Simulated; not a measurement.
# Sc on V(110): change of the work function

Wanted: Δφ(θ) for Sc/V(110), starting from the hollow site.

Main program and level: unnamed code; plane-wave DFT, PBEsol, built-in PAW, in the first sound run; inputs show where later runs differ.

**1. The structure**

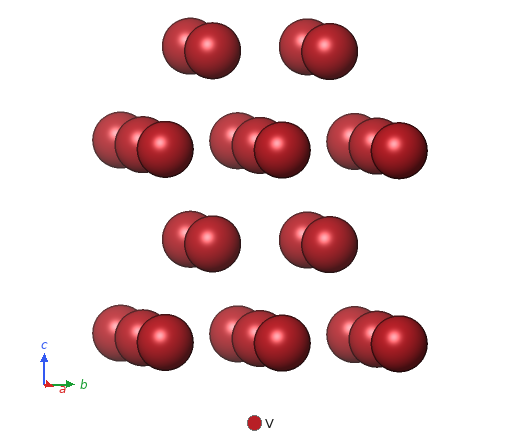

The cell as given, from the side, with the c axis up (vanadium red). 2×2×1 cells are drawn. Some periodic images of atoms are drawn too.

The cell holds 4 atoms: 4 V. Its edges and angles: a = 2.615 Å, b = 2.615 Å, c = 24.406 Å, α = 90.0°, β = 90.0°, γ = 70.5°. Vacuum lies along c.

**2. The clean slab**

The bare slab comes first, as the zero from which every change is counted. The two lowest layers are held at bulk places and the upper ones relax. The dipole correction removes the false field that a one-sided slab makes across the periodic vacuum, so each face gets a flat vacuum level of its own.

input.yaml reads:

```yaml
crystal:
  lattice:
    - [2.1354624792, -1.51, 0.0]
    - [2.1354624792, 1.51, 0.0]
    - [0.0, 0.0, 24.4063874376]
  atoms:
    - { symbol: V, position: [0.0, 0.0, 0.368755926] }
    - { symbol: V, position: [0.5, 0.5, 0.4562519753] }
    - { symbol: V, position: [0.0, 0.0, 0.5437480247] }
    - { symbol: V, position: [0.5, 0.5, 0.631244074] }
kpoints:
  mp_grid: { grid: [12, 12, 1] }
hamiltonian:
  xc: pbesol
scf:
  occupations: { method: fermi_dirac, width: 0.1 }
  convergence: { dr2_threshold: 1.0e-08 }
efield:
  axis: 3
  dipole_correction: true
  ramp_position: 0.97
  ramp_width: 0.06
relax:
  f_tol: 0.02
  max_steps: 60
  constraints: [{ sites: [0, 1] }]
output:
  write_potential: true
  write_density: true
  volumetric_format: npy
```

The run is started by

```console
dft run input.yaml --threads 4 --pin off --max-ram 6144MiB --backend cpu --events-out ev --progress --plain --runs-dir out
```

Numbers of over 12 decimals in the logs are rounded to 6 here.

The program printed:

```text
Engine: dft, x86_64-unknown-linux-gnu
Pseudopotentials: kind: paw
Pseudopotential: V, paw, valence charge 13, recommended cutoff 420 eV (normal), V.paw
Functional definition: PBEsol
  exchange = pbesol_x
  correlation = pbesol_c
Crystal: 4 atoms, lattice volume = 157.399 Å³
Basis set: ecut = 420 eV, 3051 PW (Γ), exchange–correlation on 36×36×360 points (8 copies of the dense FFT grid, shifted against one another)
Bands: 32, of which v1, the nominal top of the filled ones, is band 26 counted from 1 (25 counted from 0)
Symmetry: 4 space group operations
k-points: 43 of 144
Non-local potential: V, projectors of the file, l = 0: 3, l = 1: 2, l = 2: 3, l = 3: 1
PAW form: soft (Blöchl's): semilocal exchange-correlation on the pseudo side does not see the compensation charge
PAW frozen core: V, regenerated for the run's functional, and the local potential with it (the file was generated under x = pbe(κ = 0.804, μ = 0.219515), c = pbe(β = 0.066725))
PAW one-centre angular grid: V, 590 points (default); XC on 64 Gauss nodes
Initial density: superposition of atomic densities (neutral atoms: chi_scale 0, normalization atom), corrected by the library's trained network
Initial wavefunctions: pseudopotential atomic-orbital guess
Functional: x = pbesol(κ = 0.804, μ = 0.123457), c = pbesol(β = 0.046)
SCF iter   1: F=—  HF=-11538.895972 eV  |F-HF|=—  |Δ(HF+E_count)|=         —  Δρ=7.31e-3  dr2=3.40e-1  ethr=1.77e-3  p=0.000 e·Å  D=2.37e-13 V/Å  ΔV_dip=-0.00 eV  dr2_dipole=3.69e-8  V_vac-E_F(+/−)=4.86/4.86 eV  ⟨swp⟩=7.6  Hψ=6309  notcnv=0
efield: sawtooth ramp at fractional position 0.9700 (set: `efield.ramp_position`, or a place that a band, a saddle search or an elastic batch's reference lends), width 0.0600; the density the first Hamiltonian is built on has a dipole p = 0.000 e·Å; the dipole correction subtracts the counter field D = 2.37e-13 V/Å, which shifts the + side's vacuum level by -0.00 eV against the − side's; the planar-averaged density in the ramp window peaks in size at 3.1e-5 e/Å³
preconditioner: auto → LDOS  [metal: Δε(μ)=0.014 eV  Ē_g=2.755 eV  σ=0.100 eV  W_gap=0.04  n_scr=16 (ndim 8)  ℏωp=13.2 eV  f_vac=0.577  D(μ)=7.15/eV (n_scr^D=66)  β→1.0]
SCF iter   2: F=—  HF=-11538.893561 eV  |F-HF|=—  |Δ(HF+E_count)|=   2.41e-3  Δρ=6.52e-3  dr2=7.77e-2  ethr=6.55e-4  p=-0.000 e·Å  D=-6.59e-6 V/Å  ΔV_dip=0.00 eV  dr2_dipole=4.45e-6  V_vac-E_F(+/−)=4.85/4.85 eV  ⟨swp⟩=2.7  Hψ=2760  notcnv=0
SCF iter   3: F=—  HF=-11538.875006 eV  |F-HF|=—  |Δ(HF+E_count)|=   1.86e-2  Δρ=1.03e-3  dr2=1.53e-3  ethr=1.49e-4  p=-0.000 e·Å  D=-1.01e-5 V/Å  ΔV_dip=0.00 eV  dr2_dipole=4.95e-7  V_vac-E_F(+/−)=4.86/4.86 eV  ⟨swp⟩=2.7  Hψ=2648  notcnv=0
SCF iter   4: F=—  HF=-11538.874986 eV  |F-HF|=—  |Δ(HF+E_count)|=   1.98e-5  Δρ=2.53e-4  dr2=1.38e-4  ethr=2.94e-6  p=-0.000 e·Å  D=-1.01e-5 V/Å  ΔV_dip=0.00 eV  dr2_dipole=1.11e-6  V_vac-E_F(+/−)=4.86/4.86 eV  ⟨swp⟩=3.2  Hψ=2693  notcnv=0
SCF iter   5: F=—  HF=-11538.875106 eV  |F-HF|=—  |Δ(HF+E_count)|=   1.20e-4  Δρ=1.22e-4  dr2=3.01e-5  ethr=2.66e-7  p=0.000 e·Å  D=4.44e-7 V/Å  ΔV_dip=-0.00 eV  dr2_dipole=1.01e-6  V_vac-E_F(+/−)=4.87/4.87 eV  ⟨swp⟩=2.2  Hψ=1958  notcnv=0
SCF iter   6: F=—  HF=-11538.875056 eV  |F-HF|=—  |Δ(HF+E_count)|=   5.08e-5  Δρ=5.39e-5  dr2=6.57e-6  ethr=5.78e-8  p=-0.000 e·Å  D=-2.36e-6 V/Å  ΔV_dip=0.00 eV  dr2_dipole=2.33e-7  V_vac-E_F(+/−)=4.87/4.87 eV  ⟨swp⟩=2.8  Hψ=2811  notcnv=0
SCF iter   7: F=—  HF=-11538.875068 eV  |F-HF|=—  |Δ(HF+E_count)|=   1.23e-5  Δρ=1.29e-5  dr2=9.26e-7  ethr=1.26e-8  p=0.000 e·Å  D=3.23e-7 V/Å  ΔV_dip=-0.00 eV  dr2_dipole=4.02e-10  V_vac-E_F(+/−)=4.87/4.87 eV  ⟨swp⟩=2.3  Hψ=1990  notcnv=0
SCF iter   8: F=—  HF=-11538.875068 eV  |F-HF|=—  |Δ(HF+E_count)|=   2.55e-7  Δρ=7.16e-6  dr2=2.44e-7  ethr=1.78e-9  p=0.000 e·Å  D=5.81e-7 V/Å  ΔV_dip=-0.00 eV  dr2_dipole=1.48e-10  V_vac-E_F(+/−)=4.87/4.87 eV  ⟨swp⟩=2.0  Hψ=1743  notcnv=0
SCF iter   9: F=—  HF=-11538.875068 eV  |F-HF|=—  |Δ(HF+E_count)|=   7.12e-8  Δρ=2.68e-6  dr2=1.37e-8  ethr=4.69e-10  p=-0.000 e·Å  D=-9.46e-9 V/Å  ΔV_dip=0.00 eV  dr2_dipole=8.61e-10  V_vac-E_F(+/−)=4.87/4.87 eV  ⟨swp⟩=2.0  Hψ=1717  notcnv=0
SCF iter  10: F=-11538.875068 eV  HF=-11538.875068 eV  |F-HF|=2.80e-9  |Δ(HF+E_count)|=   9.73e-9  Δρ=1.41e-6  dr2=3.55e-9  ethr=1.92e-11  p=0.000 e·Å  D=2.14e-7 V/Å  ΔV_dip=-0.00 eV  dr2_dipole=2.63e-11  V_vac-E_F(+/−)=4.87/4.87 eV  ⟨swp⟩=9.7  Hψ=8858  notcnv=0
SCF 1 converged in 10 iterations: F = -11538.875068 eV  dr2 = 3.55e-9
  greatest PAW one-centre occupation: 1.000 electrons in one spin orbital (limit 2), on the V atom at site 2 (counted from 0), in its partial waves of l = 0
relax step   1: F+E_penalty+E_count = -11538.87506832 eV  Δ(F+E_penalty+E_count) = +0.000e0 eV  max|allowed force component| = 8.282e-1 eV/Å  Δτ_max = 0.0000 Å  (10 SCF iters, accepted)
Initial density: handed on by an earlier stage of this run
Initial wavefunctions: those handed on with the density
SCF iter   1: F=—  HF=-11539.170605 eV  |F-HF|=—  |Δ(HF+E_count)|=         —  Δρ=2.54e-2  dr2=6.77e0  ethr=3.10e-3  p=-0.000 e·Å  D=-8.88e-7 V/Å  ΔV_dip=0.00 eV  dr2_dipole=7.67e-1  V_vac-E_F(+/−)=4.91/4.91 eV  ⟨swp⟩=4.5  Hψ=3986  notcnv=0
efield: sawtooth ramp at fractional position 0.9700 (set: `efield.ramp_position`, or a place that a band, a saddle search or an elastic batch's reference lends), width 0.0600; the density the first Hamiltonian is built on has a dipole p = -0.000 e·Å; the dipole correction subtracts the counter field D = -8.88e-7 V/Å, which shifts the + side's vacuum level by +0.00 eV against the − side's; the planar-averaged density in the ramp window peaks in size at 4.7e-6 e/Å³
preconditioner: auto → LDOS  [metal: Δε(μ)=0.025 eV  Ē_g=2.856 eV  σ=0.100 eV  W_gap=0.06  n_scr=16 (ndim 8)  ℏωp=13.2 eV  f_vac=0.584  D(μ)=6.52/eV (n_scr^D=48)  β→1.0]
SCF iter   2: F=—  HF=-11539.028924 eV  |F-HF|=—  |Δ(HF+E_count)|=   1.42e-1  Δρ=9.66e-3  dr2=8.19e-1  ethr=3.10e-3  p=0.013 e·Å  D=1.45e-2 V/Å  ΔV_dip=-0.35 eV  dr2_dipole=1.80e-2  V_vac-E_F(+/−)=4.49/4.84 eV  ⟨swp⟩=2.1  Hψ=2259  notcnv=0
SCF iter   3: F=—  HF=-11538.990810 eV  |F-HF|=—  |Δ(HF+E_count)|=   3.81e-2  Δρ=2.96e-3  dr2=5.50e-2  ethr=1.58e-3  p=0.003 e·Å  D=3.88e-3 V/Å  ΔV_dip=-0.09 eV  dr2_dipole=6.05e-3  V_vac-E_F(+/−)=4.79/4.89 eV  ⟨swp⟩=2.2  Hψ=2053  notcnv=0
SCF iter   4: F=—  HF=-11538.983725 eV  |F-HF|=—  |Δ(HF+E_count)|=   7.08e-3  Δρ=1.05e-3  dr2=2.47e-3  ethr=1.06e-4  p=0.004 e·Å  D=5.08e-3 V/Å  ΔV_dip=-0.12 eV  dr2_dipole=3.66e-5  V_vac-E_F(+/−)=4.76/4.89 eV  ⟨swp⟩=3.3  Hψ=2846  notcnv=0
[...]
SCF iter   5: F=—  HF=-11539.007631 eV  |F-HF|=—  |Δ(HF+E_count)|=   1.96e-4  Δρ=2.10e-4  dr2=2.11e-4  ethr=2.88e-6  p=0.006 e·Å  D=7.27e-3 V/Å  ΔV_dip=-0.18 eV  dr2_dipole=4.02e-7  V_vac-E_F(+/−)=4.71/4.89 eV  ⟨swp⟩=2.6  Hψ=2134  notcnv=0
SCF iter   6: F=—  HF=-11539.007668 eV  |F-HF|=—  |Δ(HF+E_count)|=   3.68e-5  Δρ=6.03e-5  dr2=1.38e-5  ethr=4.05e-7  p=0.006 e·Å  D=6.71e-3 V/Å  ΔV_dip=-0.16 eV  dr2_dipole=5.36e-7  V_vac-E_F(+/−)=4.73/4.89 eV  ⟨swp⟩=2.1  Hψ=1807  notcnv=0
SCF iter   7: F=—  HF=-11539.007625 eV  |F-HF|=—  |Δ(HF+E_count)|=   4.24e-5  Δρ=3.78e-5  dr2=3.92e-6  ethr=2.65e-8  p=0.006 e·Å  D=6.44e-3 V/Å  ΔV_dip=-0.16 eV  dr2_dipole=9.85e-8  V_vac-E_F(+/−)=4.73/4.89 eV  ⟨swp⟩=2.1  Hψ=1952  notcnv=0
SCF iter   8: F=—  HF=-11539.007626 eV  |F-HF|=—  |Δ(HF+E_count)|=   3.42e-7  Δρ=2.12e-5  dr2=1.03e-6  ethr=7.53e-9  p=0.006 e·Å  D=6.33e-3 V/Å  ΔV_dip=-0.15 eV  dr2_dipole=2.63e-8  V_vac-E_F(+/−)=4.74/4.89 eV  ⟨swp⟩=2.1  Hψ=1834  notcnv=0
SCF iter   9: F=—  HF=-11539.007626 eV  |F-HF|=—  |Δ(HF+E_count)|=   2.16e-7  Δρ=4.98e-6  dr2=8.04e-8  ethr=1.98e-9  p=0.005 e·Å  D=6.31e-3 V/Å  ΔV_dip=-0.15 eV  dr2_dipole=2.18e-9  V_vac-E_F(+/−)=4.74/4.89 eV  ⟨swp⟩=2.0  Hψ=1681  notcnv=0
SCF iter  10: F=-11539.007626 eV  HF=-11539.007626 eV  |F-HF|=3.04e-9  |Δ(HF+E_count)|=   7.40e-8  Δρ=1.55e-6  dr2=8.02e-9  ethr=1.92e-11  p=0.005 e·Å  D=6.29e-3 V/Å  ΔV_dip=-0.15 eV  dr2_dipole=7.57e-10  V_vac-E_F(+/−)=4.74/4.89 eV  ⟨swp⟩=9.9  Hψ=9108  notcnv=0
SCF 3 converged in 10 iterations: F = -11539.007626 eV  dr2 = 8.02e-9
relax step   3: F+E_penalty+E_count = -11539.00762591 eV  Δ(F+E_penalty+E_count) = -2.417e-2 eV  max|allowed force component| = 1.078e-1 eV/Å  Δτ_max = 0.1529 Å  (10 SCF iters, accepted)
SCF iter   1: F=—  HF=-11539.011682 eV  |F-HF|=—  |Δ(HF+E_count)|=         —  Δρ=3.10e-3  dr2=6.77e-2  ethr=1.45e-3  p=0.005 e·Å  D=6.29e-3 V/Å  ΔV_dip=-0.15 eV  dr2_dipole=2.19e-4  V_vac-E_F(+/−)=4.73/4.88 eV  ⟨swp⟩=2.0  Hψ=2262  notcnv=0
efield: sawtooth ramp at fractional position 0.9700 (set: `efield.ramp_position`, or a place that a band, a saddle search or an elastic batch's reference lends), width 0.0600; the density the first Hamiltonian is built on has a dipole p = 0.005 e·Å; the dipole correction subtracts the counter field D = 6.29e-3 V/Å, which shifts the + side's vacuum level by -0.15 eV against the − side's; the planar-averaged density in the ramp window peaks in size at 3.9e-6 e/Å³
preconditioner: auto → LDOS  [metal: Δε(μ)=0.015 eV  Ē_g=2.846 eV  σ=0.100 eV  W_gap=0.04  n_scr=16 (ndim 8)  ℏωp=13.2 eV  f_vac=0.588  D(μ)=6.68/eV (n_scr^D=56)  β→1.0]
SCF iter   2: F=—  HF=-11539.009900 eV  |F-HF|=—  |Δ(HF+E_count)|=   1.78e-3  Δρ=1.31e-3  dr2=9.89e-3  ethr=1.30e-4  p=0.004 e·Å  D=4.34e-3 V/Å  ΔV_dip=-0.11 eV  dr2_dipole=9.14e-5  V_vac-E_F(+/−)=4.79/4.90 eV  ⟨swp⟩=1.4  Hψ=1761  notcnv=0
SCF iter   3: F=—  HF=-11539.008922 eV  |F-HF|=—  |Δ(HF+E_count)|=   9.78e-4  Δρ=3.57e-4  dr2=6.77e-4  ethr=1.90e-5  p=0.005 e·Å  D=5.68e-3 V/Å  ΔV_dip=-0.14 eV  dr2_dipole=1.18e-5  V_vac-E_F(+/−)=4.75/4.89 eV  ⟨swp⟩=2.3  Hψ=2035  notcnv=0
SCF iter   4: F=—  HF=-11539.008802 eV  |F-HF|=—  |Δ(HF+E_count)|=   1.20e-4  Δρ=9.15e-5  dr2=2.61e-5  ethr=1.30e-6  p=0.005 e·Å  D=5.49e-3 V/Å  ΔV_dip=-0.13 eV  dr2_dipole=1.44e-6  V_vac-E_F(+/−)=4.76/4.89 eV  ⟨swp⟩=2.9  Hψ=2302  notcnv=0
SCF iter   5: F=—  HF=-11539.008755 eV  |F-HF|=—  |Δ(HF+E_count)|=   4.69e-5  Δρ=3.13e-5  dr2=1.46e-6  ethr=5.03e-8  p=0.005 e·Å  D=5.52e-3 V/Å  ΔV_dip=-0.13 eV  dr2_dipole=2.57e-9  V_vac-E_F(+/−)=4.76/4.89 eV  ⟨swp⟩=2.6  Hψ=2105  notcnv=0
SCF iter   6: F=—  HF=-11539.008759 eV  |F-HF|=—  |Δ(HF+E_count)|=   3.93e-6  Δρ=1.02e-5  dr2=1.91e-7  ethr=2.81e-9  p=0.005 e·Å  D=5.57e-3 V/Å  ΔV_dip=-0.14 eV  dr2_dipole=8.63e-9  V_vac-E_F(+/−)=4.76/4.89 eV  ⟨swp⟩=2.5  Hψ=2286  notcnv=0
SCF iter   7: F=—  HF=-11539.008759 eV  |F-HF|=—  |Δ(HF+E_count)|=   1.87e-7  Δρ=4.91e-6  dr2=5.70e-8  ethr=3.68e-10  p=0.005 e·Å  D=5.59e-3 V/Å  ΔV_dip=-0.14 eV  dr2_dipole=2.41e-9  V_vac-E_F(+/−)=4.75/4.89 eV  ⟨swp⟩=2.3  Hψ=1944  notcnv=0
SCF iter   8: F=-11539.008759 eV  HF=-11539.008759 eV  |F-HF|=3.05e-9  |Δ(HF+E_count)|=   3.12e-8  Δρ=1.36e-6  dr2=9.32e-9  ethr=1.92e-11  p=0.005 e·Å  D=5.60e-3 V/Å  ΔV_dip=-0.14 eV  dr2_dipole=5.70e-10  V_vac-E_F(+/−)=4.75/4.89 eV  ⟨swp⟩=8.1  Hψ=9549  notcnv=0
SCF 4 converged in 8 iterations: F = -11539.008759 eV  dr2 = 9.32e-9
relax step   4: F+E_penalty+E_count = -11539.00875932 eV  Δ(F+E_penalty+E_count) = -1.133e-3 eV  max|allowed force component| = 6.214e-3 eV/Å  Δτ_max = 0.0216 Å  (8 SCF iters, accepted)
NSCF: frozen V_eff on 43 k-points
the band table was solved once a step of the walk had ended and its energy, with any forces and stress, was formed, with the checks that follow a solve (7268 applications of the Hamiltonian). They found nothing against the state; the energy, forces and stress were not computed again (output.eigenvalues in the input reference)
WARN: The input density's exchange-correlation potential varies sharply where the density is thin. Do not read a vacuum level from v_tot or v_xc, or from such a field of the output density. On a cell that repeats whose density bears no net charge and no dipole along the vacuum's axis use v_es (v_loc + v_h of the components); under efield.dipole_correction with no amplitude use v_es + v_field, which holds any external [...]
SCF converged after 8 iterations
Free energy (F): -11539.008759 eV
Harris-Foulkes:  -11539.008759 eV  (|F-HF|=3.05e-9)
Internal energy: -11538.790402 eV  (E = F + TS)
E sigma→0 (E₀):  -11538.899581 eV
Entropy (-TS):   -0.218358 eV (-54.589 meV/atom)
Fermi energy:    2.624791 eV
Dipole field:    D = 0.005565 V/Å  (p = 0.004841 e·Å, saw-weighted, corrected)
Work function:   Φ+ = 4.7548 eV   Φ− = 4.8906 eV
Levels:          The Fermi level and band energies are counted from a zero that moves with the ramp; work functions are not
--- Per-component energies (eV) ---
  E_band       = -1299.702788
  E_kinetic    = 1341.797872
  E_local      = -73691.422858  (includes V_loc(G=0)·N_el)
  E_nonlocal   = -172.477997
  E_hartree    = 36334.584895
  E_xc         = -514.801395
  E_vxc        = -655.295180  (∫ρ·V_xc dr)
  E_paw        = -4346.876889  (= ΣΔE_a)
  E_vpaw       = -791.495766  (= ΣTr[D̂ρ^β])
  E_aug_tail   = 0.001027  (compensation charges beyond the density's cutoff)
  E_efield     = 0.000013  (sawtooth field / dipole correction)
  E_vefield    = 0.030725  (∫n·V_field dr)
  E_ewald      = 29509.806214
  E_core_change = 0.598716  (= ΣΔE_core)
  E_smearing   = -0.218358  (= −TS)
  E_closure    = 0.000000  (closes the sum)
  Σ components = -11539.008759   (vs F -11539.008759, Δ=0.00e0)
--- Forces (eV/Å), atoms counted from 1 ---
  atom   1  V      0.00000000     0.00000000     0.82156667
  atom   2  V     -0.00000000     0.00000000    -0.82826796
  atom   3  V      0.00000000     0.00000000     0.00621445
  atom   4  V      0.00000000     0.00000000     0.00051879
  max |Σ_I F_I| component: 3.20e-5 eV/Å
--- Band table (eV; the first three rows and the last of 43) ---
  k-point 0: bands = [... 22 lower, 2.2090, 2.3771, 2.4192, 2.8888, 2.9213, 2.9871, 3.1922, 3.9016, ... 2 higher]
  k-point 1: bands = [... 22 lower, 2.1541, 2.3486, 2.4030, 2.7588, 2.9504, 3.0529, 3.1053, 3.8150, ... 2 higher]
  k-point 2: bands = [... 22 lower, 2.0327, 2.2205, 2.3443, 2.4435, 2.6601, 3.0893, 3.3927, 3.4301, ... 2 higher]
  k-point 42: bands = [... 22 lower, 1.4455, 1.8898, 2.6038, 3.8692, 4.1494, 4.2062, 4.5618, 5.0174, ... 2 higher]
--- Relaxed structure (4 steps of the walk, 4 accepted, 0 SCFs on fresh bases) ---
  F+E_penalty+E_count = -11539.00875932 eV   max|allowed force component| = 6.214e-3 eV/Å
  atoms:
    - { symbol: V, position: [0.0, 0.0, 0.368756] }
    - { symbol: V, position: [0.500000, 0.500000, 0.4562519753] }
    - { symbol: V, position: [-3.927142292794124e-18, -3.927142292794124e-18, 0.539621] }
    - { symbol: V, position: [0.500000, 0.500000, 0.617986] }
```

It took 35 s on 4 threads of Intel Xeon Platinum 8259CL at 2.50GHz (Skylake/Cascade Lake), shared host; peak memory 0.75 GiB; 1.8 min of CPU time.

This run has no spin polarisation, although V can carry a moment.

Relaxation path:

| step | energy less that of the first step (eV) | largest force component (eV/Å) |
| --- | --- | --- |
| 1 | 0.0000 | 0.8282 |
| 2 | -0.1084 | 0.4321 |
| 3 | -0.1326 | 0.1078 |
| 4 | -0.1337 | 0.0062 |

Forces are held to the 4 operations that the run works with; a distortion that breaks them can't arise in this run.

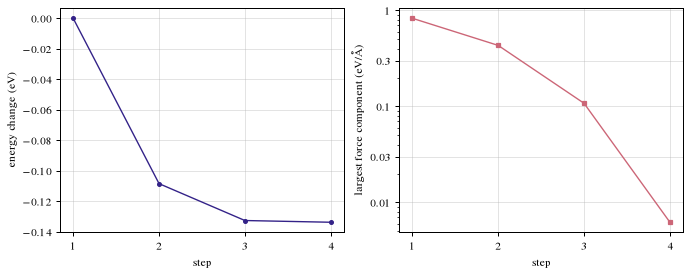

Energy and largest force along the relaxation.

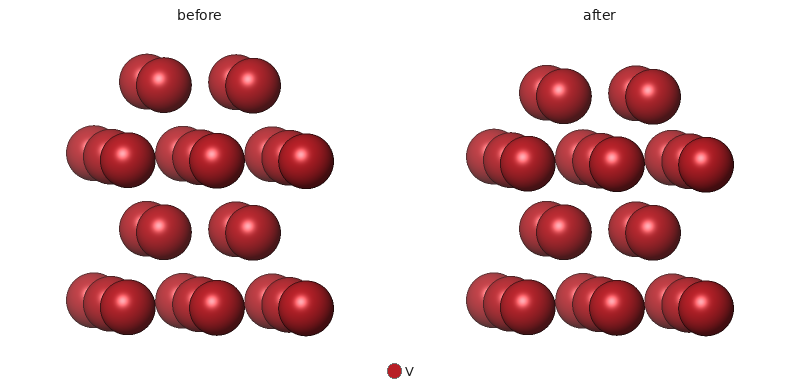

The structure before and after the relaxation, drawn at the same scale.

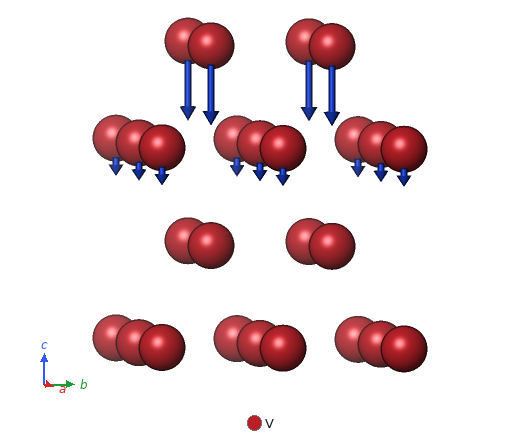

Displacements in the relaxation, exaggerated; the longest in the cell stands for 0.32 Å. 2×2×1 cells are drawn. Some periodic images of atoms are drawn too.

The atoms that moved most (Å):

| atom | dx | dy | dz | length |
| --- | --- | --- | --- | --- |
| V4 | 0.000 | 0.000 | -0.324 | 0.324 |
| V3 | 0.000 | 0.000 | -0.101 | 0.101 |

The relaxed structure:

```xyz
4
Lattice="2.1355 -1.5100 0.0000 2.1355 1.5100 0.0000 0.0000 0.0000 24.4064" Properties=species:S:1:pos:R:3
V     0.0000    0.0000    9.0000
V     2.1355    0.0000   11.1355
V     0.0000    0.0000   13.1702
V     2.1355    0.0000   15.0828
```

This step gave:

* energy at zero smearing: -11538.8996 eV
* work function, upper face: 4.755 eV
* work function, lower face: 4.891 eV
* dipole along the normal: 0.004841 e·Å
* step between the vacuum levels: -0.1358 eV

Running mean over 2.135 Å of the planar mean; the ramp of the sawtooth is left out. The electron's electrostatic potential energy less the Fermi level by z:

| z (Å) | electron's electrostatic potential energy less the Fermi level (eV) |
| --- | --- |
| 3 | 4.89 |
| 4 | 4.89 |
| 5 | 4.88 |
| 6 | 4.76 |
| 7 | 3.61 |
| 8 | -2.92 |
| 9 | -7.79 |
| 10 | -7.67 |
| 11 | -7.69 |
| 12 | -8.36 |
| 13 | -8.01 |
| 14 | -9.26 |
| 15 | -8.31 |
| 16 | -3.64 |
| 17 | 3.24 |
| 18 | 4.60 |
| 19 | 4.74 |
| 20 | 4.75 |
| 21 | 4.75 |

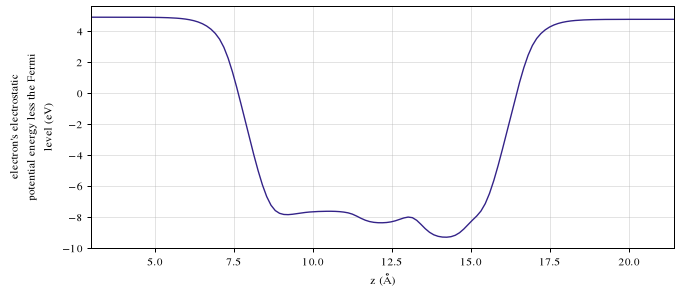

Electron's electrostatic potential energy less the Fermi level against z.

The relaxation took 4 steps and lowered the energy by 0.13 eV; the largest force on the free atoms ends at 0.0062 eV/Å.

The work function of the upper face is 4.75 eV.

(Part 1 of 5 ends here.)

[Logs are printed without paths, hosts, clocks, repeated set-up lines and the standing remarks that a program may print on its own settings, such as how far it seeks lower states.]

[Hosts, paths, dates, database ids (printed as entryN), source tags and the programs' standing remarks are cut or masked in the printed files.]

[Maps of the electrostatic potential energy from the program leave out the sawtooth potential of an applied field or a dipole correction, so their vacuum need not be flat; planar profiles and work functions include it.]
